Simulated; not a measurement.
# Pulling apart: C2, between Cu (111) faces with pyramids, part 2 of 6

Aim: conductance and force as the electrodes are drawn apart.

DFT PBE, plane waves, PAW; relaxation of a junction, electrodes held but for their tips (the session's first sound run).

So far. Step 2 (Relaxation of the scattering region, displacement 0 Å): The largest force component on a free atom ends at 0.009 eV/Å, under the limit of 0.05. The apex atoms end 5.00 Å apart, and their nearest bridge atoms lie at 1.87 Å (Cu–C) and 1.87 Å (Cu–C).

## Step 3: The open system, displacement 0 Å

This step: DFT PBE, plane waves, PAW; transmission of a junction between electrodes.

The cell is now read as a scatterer between two semi-infinite leads, named by two sites one period apart. The scattering states in its self-consistent potential are matched to the leads' states at each energy. A mesh across the current samples the surface zone of the faces.

input.yaml

```yaml
crystal:
  lattice:
    - [7.7003928471, 0.0, 0.0]
    - [3.8501964236, 6.6687358247, 0.0]
    - [0.0, 0.0, 23.7706238876]
  atoms:
    - { symbol: Cu, position: [0.722222222, 0.722222222, 1.0e-10] }
    - { symbol: Cu, position: [0.722222222, 0.055555556, 1.0e-10] }
    - { symbol: Cu, position: [0.722222222, 0.388888889, 1.0e-10] }
    - { symbol: Cu, position: [0.055555556, 0.722222222, 1.0e-10] }
    - { symbol: Cu, position: [0.0555555557, 0.0555555557, 1.0e-10] }
    - { symbol: Cu, position: [0.0555555557, 0.3888888887, 1.0e-10] }
    - { symbol: Cu, position: [0.388888889, 0.722222222, 1.0e-10] }
    - { symbol: Cu, position: [0.3888888887, 0.0555555557, 1.0e-10] }
    - { symbol: Cu, position: [0.388888889, 0.388888889, 1.0e-10] }
    - { symbol: Cu, position: [0.8333333333, 0.8333333333, 0.0881668691] }
    - { symbol: Cu, position: [0.833333333, 0.166666667, 0.0881668691] }
    - { symbol: Cu, position: [0.833333333, 0.5, 0.0881668691] }
    - { symbol: Cu, position: [0.166666667, 0.833333333, 0.0881668691] }
    - { symbol: Cu, position: [0.1666666667, 0.1666666667, 0.0881668691] }
    - { symbol: Cu, position: [0.166666667, 0.5, 0.0881668691] }
    - { symbol: Cu, position: [0.5, 0.833333333, 0.0881668691] }
    - { symbol: Cu, position: [0.5, 0.166666667, 0.0881668691] }
    - { symbol: Cu, position: [0.5, 0.5, 0.0881668691] }
    - { symbol: Cu, position: [0.9444444443, 0.9444444443, 0.1763337376] }
    - { symbol: Cu, position: [0.944444444, 0.277777778, 0.1763337376] }
    - { symbol: Cu, position: [0.9444444443, 0.6111111113, 0.1763337376] }
    - { symbol: Cu, position: [0.277777778, 0.944444444, 0.1763337376] }
    - { symbol: Cu, position: [0.277777778, 0.277777778, 0.1763337376] }
    - { symbol: Cu, position: [0.277777778, 0.611111111, 0.1763337376] }
    - { symbol: Cu, position: [0.6111111113, 0.9444444443, 0.1763337376] }
    - { symbol: Cu, position: [0.611111111, 0.277777778, 0.1763337376] }
    - { symbol: Cu, position: [0.611111111, 0.611111111, 0.1763337376] }
    - { symbol: Cu, position: [0.3936181686, 0.3936181686, 0.2614226689] }
    - { symbol: Cu, position: [0.7127636627, 0.3936181686, 0.2614226689] }
    - { symbol: Cu, position: [0.3936181686, 0.7127636627, 0.2614226689] }
    - { symbol: Cu, position: [0.5, 0.5, 0.3506878218] }
    - { symbol: C, position: [0.5, 0.5, 0.4293866604] }
    - { symbol: C, position: [0.5, 0.5, 0.4824464709] }
    - { symbol: Cu, position: [0.5, 0.5, 0.5611453094] }
    - { symbol: Cu, position: [0.6063818314, 0.6063818314, 0.6504104623] }
    - { symbol: Cu, position: [0.2872363373, 0.6063818314, 0.6504104623] }
    - { symbol: Cu, position: [0.6063818314, 0.2872363373, 0.6504104623] }
    - { symbol: Cu, position: [0.388888889, 0.388888889, 0.7354993936] }
    - { symbol: Cu, position: [0.388888889, 0.722222222, 0.7354993936] }
    - { symbol: Cu, position: [0.3888888887, 0.0555555557, 0.7354993936] }
    - { symbol: Cu, position: [0.722222222, 0.388888889, 0.7354993936] }
    - { symbol: Cu, position: [0.722222222, 0.722222222, 0.7354993936] }
    - { symbol: Cu, position: [0.722222222, 0.055555556, 0.7354993936] }
    - { symbol: Cu, position: [0.0555555557, 0.3888888887, 0.7354993936] }
    - { symbol: Cu, position: [0.055555556, 0.722222222, 0.7354993936] }
    - { symbol: Cu, position: [0.0555555557, 0.0555555557, 0.7354993936] }
    - { symbol: Cu, position: [0.5, 0.5, 0.8236662621] }
    - { symbol: Cu, position: [0.5, 0.833333333, 0.8236662621] }
    - { symbol: Cu, position: [0.5, 0.166666667, 0.8236662621] }
    - { symbol: Cu, position: [0.833333333, 0.5, 0.8236662621] }
    - { symbol: Cu, position: [0.8333333333, 0.8333333333, 0.8236662621] }
    - { symbol: Cu, position: [0.833333333, 0.166666667, 0.8236662621] }
    - { symbol: Cu, position: [0.166666667, 0.5, 0.8236662621] }
    - { symbol: Cu, position: [0.166666667, 0.833333333, 0.8236662621] }
    - { symbol: Cu, position: [0.1666666667, 0.1666666667, 0.8236662621] }
    - { symbol: Cu, position: [0.611111111, 0.611111111, 0.9118331311] }
    - { symbol: Cu, position: [0.6111111113, 0.9444444443, 0.9118331311] }
    - { symbol: Cu, position: [0.611111111, 0.277777778, 0.9118331311] }
    - { symbol: Cu, position: [0.9444444443, 0.6111111113, 0.9118331311] }
    - { symbol: Cu, position: [0.9444444443, 0.9444444443, 0.9118331311] }
    - { symbol: Cu, position: [0.944444444, 0.277777778, 0.9118331311] }
    - { symbol: Cu, position: [0.277777778, 0.611111111, 0.9118331311] }
    - { symbol: Cu, position: [0.277777778, 0.944444444, 0.9118331311] }
    - { symbol: Cu, position: [0.277777778, 0.277777778, 0.9118331311] }
kpoints:
  mp_grid: { grid: [4, 4, 1] }
scf:
  occupations: { method: fermi_dirac, width: 0.1 }
hamiltonian:
  xc: pbe
output:
  transmission:
    leads: [[55, 0]]
    e_range: [-0.42, 0.42]
    de: 0.035
    kmesh: [4, 4]
  write_potential: true
  write_density: true
  volumetric_format: npy
```

Run with:

```console
$ dft run input.yaml --threads 16 --pin off --max-ram 61440MiB --backend cuda --events-out ev --progress --plain --runs-dir out --max-vram 78GiB
```

Numbers of over 12 decimals in the logs are rounded to 6 here.

Output:

```text
[...]
Crystal: 64 atoms, lattice volume = 1220.666 Å³
Basis set: ecut = 420 eV, 23761 PW (Γ)
Bands: 712, of which v1, the nominal top of the filled ones, is band 593 counted from 1 (592 counted from 0)
Symmetry: 12 space group operations
[...]
k-points: 4 of 16
[...]
SCF iter   1: F=—  HF=-411246.732748 eV  |F-HF|=—  |Δ(HF+E_count)|=         —  Δρ=4.31e-3  dr2=5.27e-1  ethr=1.77e-3  ⟨swp⟩=6.0  Hψ=10841  notcnv=0  defer=201
[...]
SCF iter   6: F=—  HF=-411246.671783 eV  |F-HF|=—  |Δ(HF+E_count)|=   3.33e-3  Δρ=1.68e-4  dr2=3.59e-4  ethr=1.12e-7  ⟨swp⟩=2.5  Hψ=4100  notcnv=0  defer=340
[...]
SCF iter   9: F=—  HF=-411246.680784 eV  |F-HF|=—  |Δ(HF+E_count)|=   1.21e-6  Δρ=1.27e-5  dr2=5.07e-6  ethr=8.26e-10  ⟨swp⟩=2.8  Hψ=4304  notcnv=0  defer=340
[...]
SCF iter  11: F=-411246.680785 eV  HF=-411246.680785 eV  |F-HF|=3.14e-8  |Δ(HF+E_count)|=   3.38e-8  Δρ=2.80e-6  dr2=8.04e-8  ethr=8.43e-12  ⟨swp⟩=11.5  Hψ=16978  notcnv=0
SCF 1 converged in 11 iterations: F = -411246.680785 eV  dr2 = 8.04e-8
[...]
transmission: 12 of 120 steps passed
transmission: 26 of 120 steps passed
[...]
transmission: 120 of 120 steps passed
[...]
SCF converged after 11 iterations
[...]
--- Transmission ---
  basis      : 451 plane waves across, 30 finite elements along
  points     : 4, standing for a mesh of 4 x 4
  on the GPU : 4 of these points
  filling    : by the input's occupations and mesh, since the crystals that have channels conduct as metals do. If one of these is a semiconductor, that mesh has misplaced its level
  energies   : 25 from -0.420000 to 0.420000 eV about the Fermi level, 0.035000 eV apart; the leads are filled to 0.000000 eV, and channels, transmission and decay are at 0.000000 eV
  crystal 0  : Cu9, at the sites [55, 0], period 2.0958 Å, over 12.57 Å; its Hamiltonian steps by up to 31.6 meV: too much for a lead, lay more layers or, if its atoms are ordered, name the step of that order
    offset         : up to 0.0000 Å between an atom of the period and one for which it stands
    filled         : 14.9 meV over the level at which it is neutral
    channels       : 7.312500e0 a spin
    conductance    : 1.1020e15 S/m² at 300 K; may be off by some 0.1 % by where its bands' edges are placed, 19.1 % from the k-mesh, 0.0 % from the distance to neutral
  junction   : crystal 0 to crystal 0, -0.35 to 21.32 Å
    transmission   : 3.336979e-1 a spin
    conductance    : 4.9643e13 S/m² at 300 K (4.5145e13 on every other point, 4.9457e13 on every other energy)
    error estimate : 0.4 % from the energy spacing and 4.6 % from band edges of the leads and from resonances (wavevectors taken as independent; lower de), 15.8 % from the k-mesh, 26.0 % from the steps of its leads' Hamiltonians or their offsets (lay more layers), 4.0 % from the distance to neutral
    resistance     : 1.9237e-2 Ω µm² beyond half of each lead's own
```

Elapsed: 38 s, on 1 × NVIDIA GB200 with 16 threads of Arm Neoverse V2, shared host; peak memory 4.9 GiB; 3.8 min of CPU time.

This step gave:

```
energy at zero smearing                                      : -411246.2783 eV
transmission at the Fermi level                              : 0.3337
step of the lead's Hamiltonian                               : 31.6 meV
conductance                                                  : 0.3290 G₀
conductance of the bulk lead, a 3×3 cell, mean over the mesh : 7.304 G₀
channels of the bulk lead, one spin, mean over the mesh      : 7.312
```

The transmission, one spin by energy, zero at the Fermi level:

```csv
energy (eV),"transmission, one spin"
-0.420,1.53
-0.315,0.458
-0.245,0.321
-0.140,0.239
-0.035,0.293
0.000,0.334
0.035,0.368
0.070,0.384
0.140,0.355
0.245,0.264
0.315,0.212
0.420,0.161
```

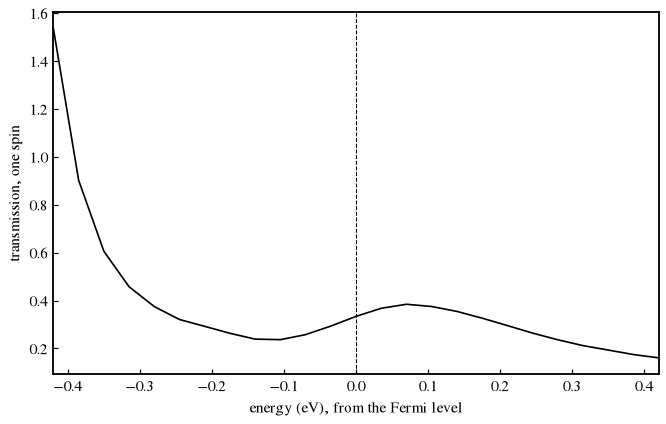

Transmission, one spin, plotted against energy.

Table of open channels of the lead, one spin by energy, zero at the Fermi level:

```csv
energy (eV),"open channels of the lead, one spin"
-0.420,6.56
-0.385,6.56
-0.315,7.31
-0.280,7.31
-0.210,7.69
-0.175,7.69
-0.140,7.69
-0.070,7.31
-0.035,7.31
0.000,7.31
0.035,7.31
0.070,6.94
0.140,7.31
0.175,7.31
0.210,7.31
0.280,7.31
0.315,7.31
0.385,7.31
0.420,7.31
```

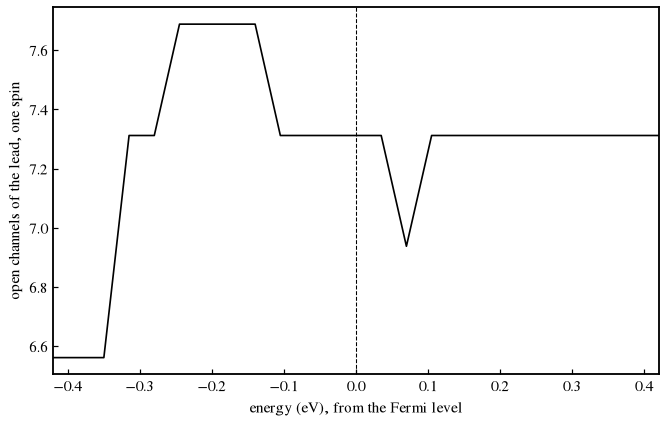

Open channels of the lead, one spin, plotted against energy.

The planar mean of the electrostatic potential energy, less the Fermi level oscillates, so the rows of the table below give means over windows of 2.23 Å about each position, cut where the curve ends. Its maxima inside the range that stand out by 2 % of the span (Å: eV): 1.0: 0.140, 3.1: 0.108, 5.3: 1.53, 7.6: 3.73, 9.5: 5.40, 10.8: 5.55, 12.3: 5.33, 14.3: 3.78, 16.3: 1.53, 18.4: -0.189, 20.7: 0.127, 22.7: 0.139. Its minima: 2.1: -17.2, 4.2: -17.1, 6.2: -2.66, 8.2: 2.69, 10.3: 4.41, 11.6: 4.42, 13.4: 2.68, 15.5: -2.67, 17.5: -17.1, 19.6: -17.2, 21.5: -16.6.

Planar mean of the electrostatic potential energy, less the Fermi level against z; means over each step:

```csv
z (Å),"planar mean of the electrostatic potential energy, less the Fermi level (eV)"
1.11,-9.06
3.34,-9.01
5.57,-2.54
7.80,2.91
10.03,4.98
12.26,4.42
14.49,1.48
16.72,-6.41
18.95,-8.63
21.18,-8.64
23.41,-5.66
```

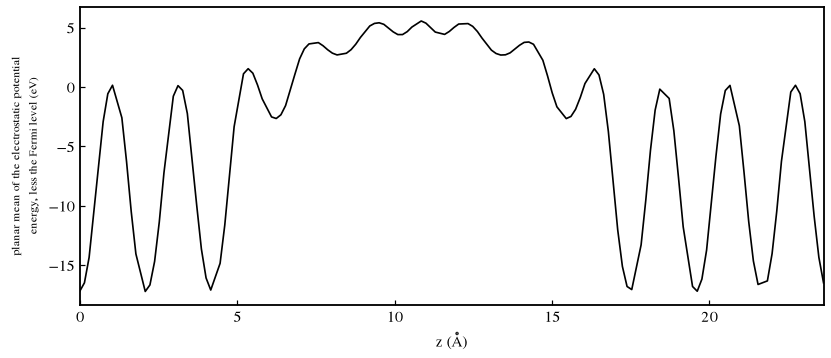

Planar mean of the electrostatic potential energy, less the Fermi level against z.

By hand: the program gives 4.9643 × 10^13 S/m² over the cell's cross-section of 51.35 Å² = 5.135 × 10^-19 m², so one cell conducts 2.549 × 10^-5 S. Divided by G0 = 2e²/h = 7.748 × 10^-5 S this is 0.329 G0, a resistance of 39.2 kΩ.

The conductance is 0.329 G₀. The lead's Hamiltonian steps by 31.6 meV, which the program calls too much for a lead. The largest term of the program's error estimate is 26 %, from the steps of its leads' Hamiltonians or their offsets.

## Step 4: Relaxing the junction, displacement 0.3 Å

This step: DFT PBE, plane waves, PAW; relaxation of a junction, electrodes held but for their tips.

The electrodes are moved to a displacement of 0.3 Å, starting from the last relaxed geometry, with the added length put in thirds behind each tip atom and into one gap between the tips; the free atoms then relax.

The cell differs from the one that the last finished run ended in (c 23.771 → 24.071 Å).

input.yaml

```yaml
crystal:
  lattice:
    - [7.7003928471, 0.0, 0.0]
    - [3.8501964236, 6.6687358247, 0.0]
    - [0.0, 0.0, 24.0706238876]
  atoms:
    - { symbol: Cu, position: [0.722222222, 0.722222222, 0.0] }
    - { symbol: Cu, position: [0.722222222, 0.055555556, 0.0] }
    - { symbol: Cu, position: [0.722222222, 0.388888889, 0.0] }
    - { symbol: Cu, position: [0.055555556, 0.722222222, 0.0] }
    - { symbol: Cu, position: [0.055555556, 0.055555556, 0.0] }
    - { symbol: Cu, position: [0.055555556, 0.388888889, 0.0] }
    - { symbol: Cu, position: [0.388888889, 0.722222222, 0.0] }
    - { symbol: Cu, position: [0.388888889, 0.055555556, 0.0] }
    - { symbol: Cu, position: [0.388888889, 0.388888889, 0.0] }
    - { symbol: Cu, position: [0.833333333, 0.833333333, 0.087068017] }
    - { symbol: Cu, position: [0.833333333, 0.166666667, 0.087068017] }
    - { symbol: Cu, position: [0.833333333, 0.5, 0.087068017] }
    - { symbol: Cu, position: [0.166666667, 0.833333333, 0.087068017] }
    - { symbol: Cu, position: [0.166666667, 0.166666667, 0.087068017] }
    - { symbol: Cu, position: [0.166666667, 0.5, 0.087068017] }
    - { symbol: Cu, position: [0.5, 0.833333333, 0.087068017] }
    - { symbol: Cu, position: [0.5, 0.166666667, 0.087068017] }
    - { symbol: Cu, position: [0.5, 0.5, 0.087068017] }
    - { symbol: Cu, position: [0.944444444, 0.944444444, 0.174136033] }
    - { symbol: Cu, position: [0.944444444, 0.277777778, 0.174136033] }
    - { symbol: Cu, position: [0.944444444, 0.611111111, 0.174136033] }
    - { symbol: Cu, position: [0.277777778, 0.944444444, 0.174136033] }
    - { symbol: Cu, position: [0.277777778, 0.277777778, 0.174136033] }
    - { symbol: Cu, position: [0.277777778, 0.611111111, 0.174136033] }
    - { symbol: Cu, position: [0.611111111, 0.944444444, 0.174136033] }
    - { symbol: Cu, position: [0.611111111, 0.277777778, 0.174136033] }
    - { symbol: Cu, position: [0.611111111, 0.611111111, 0.174136033] }
    - { symbol: Cu, position: [0.393618169, 0.393618169, 0.258164473] }
    - { symbol: Cu, position: [0.712763663, 0.393618169, 0.258164473] }
    - { symbol: Cu, position: [0.393618169, 0.712763663, 0.258164473] }
    - { symbol: Cu, position: [0.5, 0.5, 0.350471527] }
    - { symbol: C, position: [0.5, 0.5, 0.428189517] }
    - { symbol: C, position: [0.5, 0.5, 0.484742467] }
    - { symbol: Cu, position: [0.5, 0.5, 0.562460456] }
    - { symbol: Cu, position: [0.606381831, 0.606381831, 0.65476751] }
    - { symbol: Cu, position: [0.287236337, 0.606381831, 0.65476751] }
    - { symbol: Cu, position: [0.606381831, 0.287236337, 0.65476751] }
    - { symbol: Cu, position: [0.388888889, 0.388888889, 0.738795951] }
    - { symbol: Cu, position: [0.388888889, 0.722222222, 0.738795951] }
    - { symbol: Cu, position: [0.388888889, 0.055555556, 0.738795951] }
    - { symbol: Cu, position: [0.722222222, 0.388888889, 0.738795951] }
    - { symbol: Cu, position: [0.722222222, 0.722222222, 0.738795951] }
    - { symbol: Cu, position: [0.722222222, 0.055555556, 0.738795951] }
    - { symbol: Cu, position: [0.055555556, 0.388888889, 0.738795951] }
    - { symbol: Cu, position: [0.055555556, 0.722222222, 0.738795951] }
    - { symbol: Cu, position: [0.055555556, 0.055555556, 0.738795951] }
    - { symbol: Cu, position: [0.5, 0.5, 0.825863967] }
    - { symbol: Cu, position: [0.5, 0.833333333, 0.825863967] }
    - { symbol: Cu, position: [0.5, 0.166666667, 0.825863967] }
    - { symbol: Cu, position: [0.833333333, 0.5, 0.825863967] }
    - { symbol: Cu, position: [0.833333333, 0.833333333, 0.825863967] }
    - { symbol: Cu, position: [0.833333333, 0.166666667, 0.825863967] }
    - { symbol: Cu, position: [0.166666667, 0.5, 0.825863967] }
    - { symbol: Cu, position: [0.166666667, 0.833333333, 0.825863967] }
    - { symbol: Cu, position: [0.166666667, 0.166666667, 0.825863967] }
    - { symbol: Cu, position: [0.611111111, 0.611111111, 0.912931983] }
    - { symbol: Cu, position: [0.611111111, 0.944444444, 0.912931983] }
    - { symbol: Cu, position: [0.611111111, 0.277777778, 0.912931983] }
    - { symbol: Cu, position: [0.944444444, 0.611111111, 0.912931983] }
    - { symbol: Cu, position: [0.944444444, 0.944444444, 0.912931983] }
    - { symbol: Cu, position: [0.944444444, 0.277777778, 0.912931983] }
    - { symbol: Cu, position: [0.277777778, 0.611111111, 0.912931983] }
    - { symbol: Cu, position: [0.277777778, 0.944444444, 0.912931983] }
    - { symbol: Cu, position: [0.277777778, 0.277777778, 0.912931983] }
kpoints:
  mp_grid: { grid: [2, 2, 1] }
scf:
  occupations: { method: fermi_dirac, width: 0.1 }
hamiltonian:
  xc: pbe
relax:
  constraints:
    - { sites: [0, 1, 2, 3, 4, 5, 6, 7, 8, 9, 10, 11, 12, 13, 14, 15, 16, 17, 18, 19, 20, 21, 22, 23, 24, 25, 26, 37, 38, 39, 40, 41, 42, 43, 44, 45, 46, 47, 48, 49, 50, 51, 52, 53, 54, 55, 56, 57, 58, 59, 60, 61, 62, 63] }
  f_tol: 0.05
  max_steps: 45
```

Output:

```text
[...]
Crystal: 64 atoms, lattice volume = 1236.072 Å³
Basis set: ecut = 420 eV, 24135 PW (Γ), exchange–correlation on 108×108×324 points (8 copies of the dense FFT grid, shifted against one another)
Bands: 712, of which v1, the nominal top of the filled ones, is band 593 counted from 1 (592 counted from 0)
Symmetry: 12 space group operations
[...]
k-points: 2 of 4
[...]
- { symbol: Cu, position: [0.833333, 0.833333, 0.087068] }
    - { symbol: Cu, position: [0.833333, 0.166666667, 0.087068] }
    - { symbol: Cu, position: [0.833333, 0.5, 0.087068] }
[...]
- { symbol: C, position: [0.500000, 0.5, 0.430183] }
    - { symbol: C, position: [0.500000, 0.5, 0.482749] }
[...]
- { symbol: Cu, position: [0.944444, 0.277778, 0.912932] }
    - { symbol: Cu, position: [0.277778, 0.611111111, 0.912932] }
    - { symbol: Cu, position: [0.277778, 0.944444444, 0.912932] }
    - { symbol: Cu, position: [0.277777778, 0.277777778, 0.912932] }
[key lines of the parts left out:]
SCF converged after 7 iterations
```

Elapsed: 5.3 s, on 1 × NVIDIA GB200 with 16 threads; peak memory 1.6 GiB; 13 s of CPU time.

The steps of the relaxation:

```csv
step,energy less that of the first step (eV),largest force component (eV/Å)
1,0.0000,5.1696
2,-0.2511,1.7179
3,-0.2739,0.3614
4,-0.2761,0.0571
5,-0.2765,0.0011
```

Forces are held to the 12 operations that the run works with; a distortion that breaks them can't arise in this run.

The atoms that moved most (Å):

```csv
atom,dx,dy,dz,length
C33,0.000,0.000,-0.048,0.048
C32,0.000,0.000,0.048,0.048
Cu31,0.000,0.000,0.026,0.026
Cu34,0.000,0.000,-0.026,0.026
Cu29,-0.007,0.004,0.024,0.026
Cu30,0.000,-0.008,0.024,0.026
Cu28,0.007,0.004,0.024,0.026
Cu36,0.007,-0.004,-0.024,0.026
```

By hand: the energy changes by +0.3148 eV over 0.30 Å, a mean force of 1.049 eV/Å × 1.602 = 1.68 nN, on the relaxations' thin mesh.

The largest force component on a free atom ends at 0.001 eV/Å, under the limit of 0.05. The apex atoms end 5.05 Å apart, and their nearest bridge atoms lie at 1.89 Å (Cu–C) and 1.89 Å (Cu–C).

(Continued in part 3 of 6.)

[Logs are printed without paths, hosts, clocks, repeated set-up lines and the standing remarks that a program may print on its own settings, such as how far it seeks lower states.]

[Hosts, paths, dates, database ids (printed as entryN), source tags and the programs' standing remarks are cut or masked in the printed files.]
